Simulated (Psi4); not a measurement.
Polarizability calculation, with input and output: SiH$_{4}$S

System: SiH$_{4}$S, SMILES [SiH3]S.
Method: B3LYP/cc-pCVQZ, RKS (Psi4 1.11).

The geometry comes from this level: PBE0-D4/def2-TZVP.

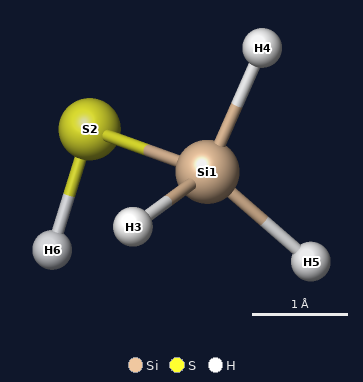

*The structure as given in the input (ball-and-stick view, seen at a tilt; atoms are numbered from 1 in the order of the input).*

Bond lengths as drawn: H–S 1.34 Å, H–Si 1.48 Å and S–Si 2.14 Å.

### Input file (h4ssi.dat)
```
memory 1600 MB

molecule {
  0 1
  Si    -0.169800    -0.263400    -0.436000
  S      0.907300    -0.012600     1.392800
  H     -1.629800    -0.074300    -0.241600
  H      0.108600    -1.658300    -0.852500
  H      0.299800     0.681200    -1.481100
  H      0.526100     1.263300     1.572300
  symmetry c1
}

set {
  puream true
  scf_type df
  dft_radial_points 99
  dft_spherical_points 590
}

e, wfn = properties("b3lyp/cc-pCVQZ", properties=['dipole_polarizabilities'], return_wfn=True)
```

Hardware: 1 thread of Intel Xeon (Sapphire Rapids), 16 GiB of memory available, shared host.

Run as:
```bash
psi4 h4ssi.dat h4ssi.out -n 1
```

### Output
```
Psi4 1.11 release

   => Loading Basis Set <=

    Name: CC-PCVQZ
    Role: ORBITAL
    Keyword: BASIS

         ---------------------------------------------------------
                                   SCF
                              RKS Reference
                        1 Threads,   1525 MiB Core
         ---------------------------------------------------------

  ==> Geometry <==

    Molecular point group: c1
    Full point group: C1

    Geometry (in Angstrom), charge = 0, multiplicity = 1:

       Center              X                  Y                   Z               Mass
    ------------   -----------------  -----------------  -----------------  -----------------
         SI          -0.537992054462    -0.145263438010    -0.925557162067    27.976926534650
         S            0.539107945538     0.105536561990     0.903242837933    31.972071174400
         H           -1.997992054462     0.043836561990    -0.731157162067     1.007825032230
         H           -0.259592054462    -1.540163438010    -1.342057162067     1.007825032230
         H           -0.068392054462     0.799336561990    -1.970657162067     1.007825032230
         H            0.157907945538     1.381436561990     1.082742837933     1.007825032230

  Running in c1 symmetry.

  Rotational constants: A =      2.20016  B =      0.21021  C =      0.20563 [cm^-1]
  Rotational constants: A =  65959.09069  B =   6302.00062  C =   6164.71393 [MHz]
  Nuclear repulsion =   89.238634659737230

  Charge       = 0
  Multiplicity = 1
  Electrons    = 34
  Nalpha       = 17
  Nbeta        = 17

  ==> Algorithm <==

  SCF Algorithm Type is DF.
  DIIS enabled.
  MOM disabled.
  Fractional occupation disabled.
  Guess Type is SAD.
  Energy threshold   = 1.00e-06
  Density threshold  = 1.00e-06
  Integral threshold = 1.00e-12

  ==> Primary Basis <==

  Basis Set: CC-PCVQZ
    Blend: CC-PCVQZ
    Number of shells: 98
    Number of basis functions: 338
    Number of Cartesian functions: 418
    Spherical Harmonics?: true
    Max angular momentum: 4

  ==> DFT Potential <==

   => LibXC <=

    Version 7.1.2

   => Composite Functional: B3LYP <=

    B3LYP Hyb-GGA Exchange-Correlation Functional

    Deriv               =              1
    GGA                 =           TRUE
    Meta                =          FALSE

    Exchange Hybrid     =           TRUE
    MP2 Hybrid          =          FALSE

   => Exchange Functionals <=

    0.0800   Slater exchange
    0.7200         Becke 88

   => Exact (HF) Exchange <=

    0.2000               HF

   => Correlation Functionals <=

    0.1900   Vosko, Wilk & Nusair (VWN5_RPA)
    0.8100   Lee, Yang & Parr

   => LibXC Density Thresholds  <==

    XC_HYB_GGA_XC_B3LYP:  1.00E-15

   => Molecular Quadrature <=

    Radial Scheme          =       TREUTLER
    Pruning Scheme         =           NONE
    Nuclear Scheme         =       TREUTLER

    Blocking Scheme        =         OCTREE
    BS radius alpha        =              1
    Pruning alpha          =              1
    Radial Points          =             99
    Spherical Points       =            590
    Total Points           =         335480
    Total Blocks           =           2486
    Max Points             =            256
    Max Functions          =            336
    Weights Tolerance      =       1.00E-15

   => Loading Basis Set <=

    Name: (CC-PCVQZ AUX)
    Role: JKFIT
    Keyword: DF_BASIS_SCF

  ==> Integral Setup <==

  DFHelper Memory: AOs need 0.277 GiB; user supplied 0.277 GiB.
  SCF_SUBTYPE=INCORE selected. In-core MEM_DF algorithm will be used.
  Using in-core AOs.

  ==> MemDFJK: Density-Fitted J/K Matrices <==

    J tasked:                   Yes
    K tasked:                   Yes
    wK tasked:                   No
    Memory [MiB]:               283
    Algorithm:                 Core
    Schwarz Cutoff:           1E-12
    Mask sparsity (%):       9.7581
    Fitting Condition:        1E-10

   => Auxiliary Basis Set <=

  Basis Set: (CC-PCVQZ AUX)
    Blend: DEF2-UNIVERSAL-JKFIT
    Number of shells: 100
    Number of basis functions: 328
    Number of Cartesian functions: 390
    Spherical Harmonics?: true
    Max angular momentum: 4

  Cached 33.3% of DFT collocation blocks in 0.661 [GiB].

  Minimum eigenvalue in the overlap matrix is 2.7640848247E-05.
  Reciprocal condition number of the overlap matrix is 3.8945776860E-06.
    Using symmetric orthogonalization.

  ==> Pre-Iterations <==

  SCF Guess: Superposition of Atomic Densities via on-the-fly atomic UHF (no occupation information).

   -------------------------
    Irrep   Nso     Nmo
   -------------------------
     A        338     338
   -------------------------
    Total     338     338
   -------------------------

  ==> Iterations <==

                           Total Energy        Delta E     RMS |[F,P]|

   @DF-RKS iter SAD:  -689.83950107920373   -6.89840e+02   0.00000e+00
   @DF-RKS iter   1:  -690.10686015006991   -2.67359e-01   1.67468e-03 ADIIS/DIIS
   @DF-RKS iter   2:  -690.12859659896185   -2.17364e-02   1.31598e-03 ADIIS/DIIS
   @DF-RKS iter   3:  -690.19593912891742   -6.73425e-02   1.82878e-04 ADIIS/DIIS
   @DF-RKS iter   4:  -690.19798772948354   -2.04860e-03   3.11378e-05 DIIS
   @DF-RKS iter   5:  -690.19802797260184   -4.02431e-05   1.03249e-05 DIIS
   @DF-RKS iter   6:  -690.19803360088656   -5.62828e-06   2.02264e-06 DIIS
   @DF-RKS iter   7:  -690.19803384524084   -2.44354e-07   4.20033e-07 DIIS
  Energy and wave function converged.

  ==> Post-Iterations <==

   Electrons on quadrature grid:
      Ntotal   =   33.9999994222 ; deviation = -5.778e-07

    Orbital Energies [Eh]
    ---------------------

    Doubly Occupied:

       1A    -88.852704     2A    -66.124246     3A     -7.936726
       4A     -5.899037     5A     -5.896254     6A     -5.892119
       7A     -5.294152     8A     -3.653193     9A     -3.651377
      10A     -3.651162    11A     -0.740445    12A     -0.541187
      13A     -0.423710    14A     -0.368629    15A     -0.359118
      16A     -0.335958    17A     -0.268112

    Virtual:

      18A     -0.012959    19A      0.000417    20A      0.027576
      21A      0.036036    22A      0.046644    23A      0.094794
      24A      0.096855    25A      0.098181    26A      0.123347
      27A      0.141629    28A      0.150773    29A      0.163984
      30A      0.184599    31A      0.205972    32A      0.238309
      33A      0.243814    34A      0.269796    35A      0.269906
      36A      0.292034    37A      0.349707    38A      0.382985
      39A      0.390697    40A      0.402139    41A      0.449955
      42A      0.464769    43A      0.484529    44A      0.497217
      45A      0.521984    46A      0.569607    47A      0.581727
      48A      0.598744    49A      0.610192    50A      0.638473
      51A      0.641801    52A      0.659276    53A      0.667869
      54A      0.709941    55A      0.759622    56A      0.766904
      57A      0.786680    58A      0.802231    59A      0.845675
      60A      0.849430    61A      0.853800    62A      0.890535
      63A      0.903264    64A      0.907700    65A      0.948232
      66A      0.954070    67A      0.971292    68A      1.011825
      69A      1.040685    70A      1.043871    71A      1.058887
      72A      1.068158    73A      1.130291    74A      1.142098
      75A      1.177034    76A      1.197282    77A      1.209081
      78A      1.230339    79A      1.255173    80A      1.297156
      81A      1.299639    82A      1.347535    83A      1.377849
      84A      1.459367    85A      1.478270    86A      1.523419
      87A      1.590941    88A      1.643680    89A      1.652500
      90A      1.712415    91A      1.733120    92A      1.779431
      93A      1.784166    94A      1.874821    95A      1.922493
      96A      1.935597    97A      1.955949    98A      1.973203
      99A      1.990368   100A      2.019176   101A      2.055071
     102A      2.067691   103A      2.106705   104A      2.138124
     105A      2.150443   106A      2.181569   107A      2.182900
     108A      2.216519   109A      2.226659   110A      2.255686
     111A      2.266033   112A      2.274664   113A      2.295048
     114A      2.313392   115A      2.318591   116A      2.366249
     117A      2.387001   118A      2.395993   119A      2.406615
     120A      2.460424   121A      2.477200   122A      2.515700
     123A      2.578414   124A      2.603420   125A      2.640929
     126A      2.641413   127A      2.649591   128A      2.657782
     129A      2.699428   130A      2.720462   131A      2.750315
     132A      2.808610   133A      2.822235   134A      2.859014
     135A      2.917139   136A      2.975505   137A      3.012068
     138A      3.021363   139A      3.052584   140A      3.052878
     141A      3.106125   142A      3.149937   143A      3.180432
     144A      3.217426   145A      3.221861   146A      3.255916
     147A      3.270039   148A      3.288018   149A      3.314014
     150A      3.334066   151A      3.407158   152A      3.411987
     153A      3.466175   154A      3.514495   155A      3.517357
     156A      3.530992   157A      3.553533   158A      3.569697
     159A      3.586348   160A      3.719387   161A      3.833294
     162A      3.844948   163A      3.872563   164A      4.030811
     165A      4.152342   166A      4.192774   167A      4.457521
     168A      4.465348   169A      4.694314   170A      4.824867
     171A      5.200554   172A      5.391206   173A      5.580406
     174A      5.727706   175A      5.735816   176A      5.764543
     177A      5.809674   178A      5.813662   179A      5.815714
     180A      5.822898   181A      5.849440   182A      5.874628
     183A      5.896800   184A      6.004461   185A      6.012719
     186A      6.040633   187A      6.070695   188A      6.161647
     189A      6.171203   190A      6.189742   191A      6.296790
     192A      6.296992   193A      6.346289   194A      6.471097
     195A      6.481035   196A      6.482716   197A      6.506185
     198A      6.534932   199A      6.707382   200A      6.819022
     201A      6.914117   202A      6.956785   203A      6.997062
     204A      7.124767   205A      7.193371   206A      7.203209
     207A      7.456600   208A      7.460221   209A      7.527278
     210A      7.577421   211A      7.794219   212A      7.800518
     213A      7.805989   214A      7.903285   215A      7.923353
     216A      7.930592   217A      7.950903   218A      7.960173
     219A      7.988980   220A      8.061419   221A      8.080406
     222A      8.092498   223A      8.107076   224A      8.137583
     225A      8.140817   226A      8.158361   227A      8.263259
     228A      8.484475   229A      8.548325   230A      8.563393
     231A      8.570808   232A      8.591159   233A      8.667738
     234A      8.712022   235A      8.727928   236A      8.926337
     237A      8.936333   238A      8.969374   239A      9.036599
     240A      9.486176   241A      9.491418   242A      9.561540
     243A      9.601636   244A      9.636301   245A      9.661418
     246A      9.718599   247A      9.917308   248A     10.868005
     249A     11.823246   250A     11.843042   251A     11.884000
     252A     13.463500   253A     13.478445   254A     13.507673
     255A     13.545876   256A     13.551449   257A     13.707003
     258A     13.864959   259A     15.537632   260A     15.957347
     261A     16.055646   262A     18.055324   263A     18.073305
     264A     18.082907   265A     18.092845   266A     18.211951
     267A     18.244410   268A     18.416222   269A     18.551210
     270A     21.120933   271A     21.143308   272A     21.502976
     273A     21.667694   274A     21.675892   275A     27.760147
     276A     31.011378   277A     31.041554   278A     31.088613
     279A     31.147246   280A     31.489589   281A     32.368531
     282A     32.373525   283A     32.419665   284A     38.132486
     285A     38.132774   286A     38.133911   287A     38.134233
     288A     38.134405   289A     38.134971   290A     38.138154
     291A     38.139644   292A     38.139895   293A     45.048773
     294A     45.398169   295A     45.492255   296A     47.419931
     297A     47.421837   298A     47.433813   299A     47.460291
     300A     47.464099   301A     47.523184   302A     47.620192
     303A     54.314741   304A     54.753619   305A     54.754127
     306A     54.754910   307A     54.755598   308A     54.757096
     309A     54.758866   310A     54.759309   311A     54.759393
     312A     54.760844   313A     63.397094   314A     63.412398
     315A     63.659735   316A     63.773740   317A     63.778111
     318A     64.858734   319A     64.867536   320A     64.873776
     321A     64.877360   322A     64.930691   323A     64.949610
     324A     65.063879   325A     81.371987   326A     92.466173
     327A     92.486718   328A     92.522114   329A     92.569787
     330A     92.823752   331A    100.555686   332A    100.584456
     333A    100.603593   334A    144.269227   335A    144.506367
     336A    144.575210   337A    265.391734   338A    385.127668

    Final Occupation by Irrep:
              A
    DOCC [    17 ]
    NA   [    17 ]
    NB   [    17 ]

  @DF-RKS Final Energy:  -690.19803384524084

   => Energetics <=

    Nuclear Repulsion Energy =             89.2386346597372295
    One-Electron Energy =               -1131.4820053469034065
    Two-Electron Energy =                 390.8355828080705123
    DFT Exchange-Correlation Energy =     -38.7902459661452212
    Empirical Dispersion Energy =           0.0000000000000000
    VV10 Nonlocal Energy =                  0.0000000000000000
    Total Energy =                       -690.1980338452408432

Computation Completed

Properties will be evaluated at   0.000000,   0.000000,   0.000000 [a0]

Properties computed using the B3LYP density matrix

 Multipole Moments:

 ------------------------------------------------------------------------------------
     Multipole            Electronic (a.u.)      Nuclear  (a.u.)        Total (a.u.)
 ------------------------------------------------------------------------------------

 L = 1.  Multiply by 2.5417464519 to convert [e a0] to [Debye]
 Dipole X            :          1.8074914           -2.0300002           -0.2225088
 Dipole Y            :         -0.3927138            0.6412655            0.2485517
 Dipole Z            :          2.5764629           -2.7723104           -0.1958476
 Magnitude           :                                                    0.3868390

 ------------------------------------------------------------------------------------

         ---------------------------------------------------------
                       CPSCF Linear Response Solver
         ---------------------------------------------------------

   ==> Requested Responses <==

    Dipole polarizabilities

   ==> Coupled-Perturbed RKS Solver <==

    Maxiter             =         100
    Convergence         =   1.000E-06
    Number of equations =           3
   -----------------------------------------------------
     Iter   Residual RMS      Max RMS  Remain  Time [s]
   -----------------------------------------------------
    Guess      2.772e+00    2.863e+00       3        11
        1      9.341e-01    1.018e+00       3        23
        2      2.770e-01    3.020e-01       3        34
        3      8.622e-02    9.564e-02       3        46
        4      1.914e-02    2.356e-02       3        59
        5      4.283e-03    4.487e-03       3        70
        6      1.364e-03    1.653e-03       3        81
        7      2.473e-04    2.895e-04       3        92
        8      5.362e-05    6.571e-05       3       104
        9      9.847e-06    1.114e-05       3       115
       10      2.735e-06    2.896e-06       3       127
       11      6.054e-07    7.777e-07       0       139
   -----------------------------------------------------

    Solver has converged.

   ==> Response Properties <==

    => Dipole polarizabilities <=

              X          Y          Z
    ----- ---------- ---------- ----------
      X     47.12489    0.78329    6.66311
      Y      0.78329   44.96130    2.31660
      Z      6.66311    2.31660   54.92194

	total time  =        173 seconds =       2.88 minutes

    Psi4 run time: 0:02:53.01
```

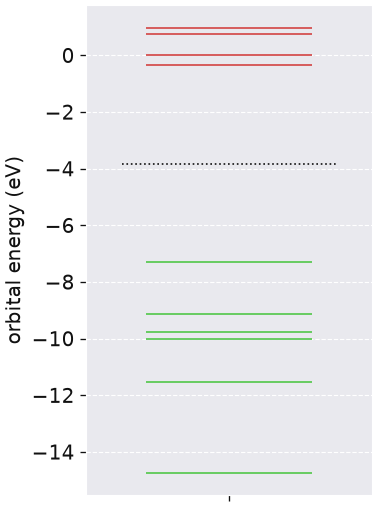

*Orbital energies near the frontier; the dotted line parts filled from empty levels, and levels within 0.02 eV of each other stand side by side.*

Highest filled −7.30 eV, lowest empty −0.35 eV, 6.95 eV apart.

### Key numbers

- outcome: converged
- total energy: −690.198034 hartree
- basis functions: 338
- HOMO: −7.30 eV
- LUMO: −0.35 eV
- dipole moment: 0.98 D
- wall time: 2.9 min
- peak memory: 1.3 GiB
